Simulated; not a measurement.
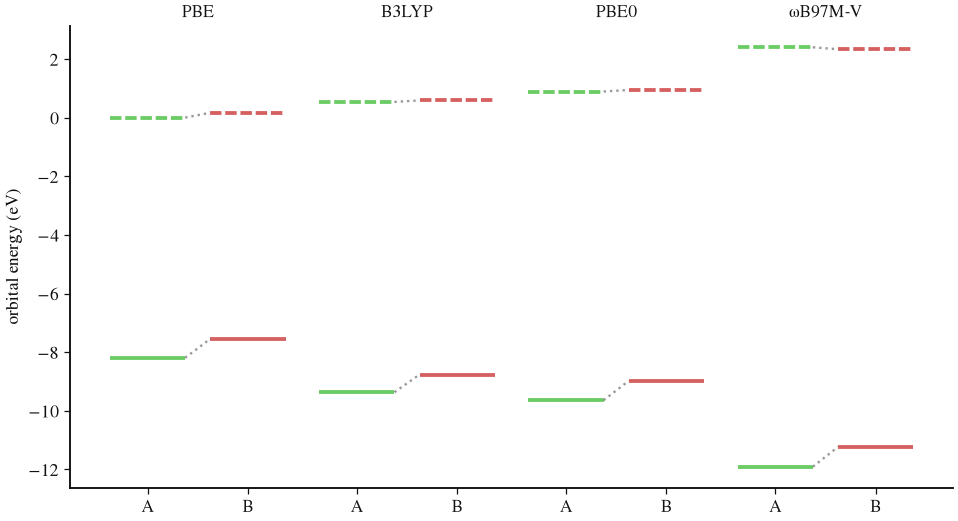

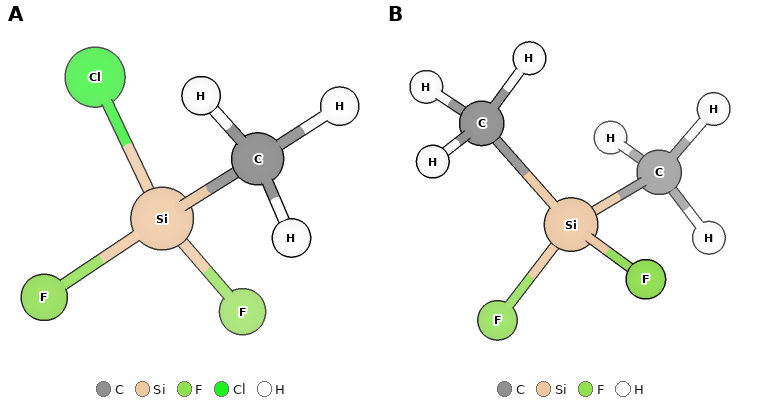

One change: A, CH₃ClF₂Si (SMILES C[Si](F)(F)Cl), becomes B, C₂H₆F₂Si (SMILES C[Si](C)(F)F). Cl on Si is replaced by CH₃. HOMO (solid) and LUMO (dashed) computed in def2-TZVPP at PBE0-D4/def2-TZVP geometries, both minima by their frequencies, gas phase. Empty levels above zero depend strongly on the basis.

What does the change do to HOMO and LUMO?

Answer. PBE: the HOMO rises by 0.65 eV, the LUMO rises by 0.16 eV, and the separation goes from 8.20 to 7.71 eV. B3LYP: the HOMO rises by 0.60 eV, the LUMO rises by 0.05 eV, and the separation goes from 9.91 to 9.36 eV. PBE0: the HOMO rises by 0.66 eV, the LUMO rises by 0.05 eV, and the separation goes from 10.54 to 9.93 eV. ωB97M-V: the HOMO rises by 0.68 eV, the LUMO falls by 0.07 eV, and the separation goes from 14.31 to 13.57 eV.

Do the functionals agree on the effect?

Answer. Not on every direction; the HOMO shift lies between 0.60 and 0.68 eV and the LUMO shift between −0.07 and 0.16 eV, while the separations themselves differ by up to 6.1 eV between functionals.
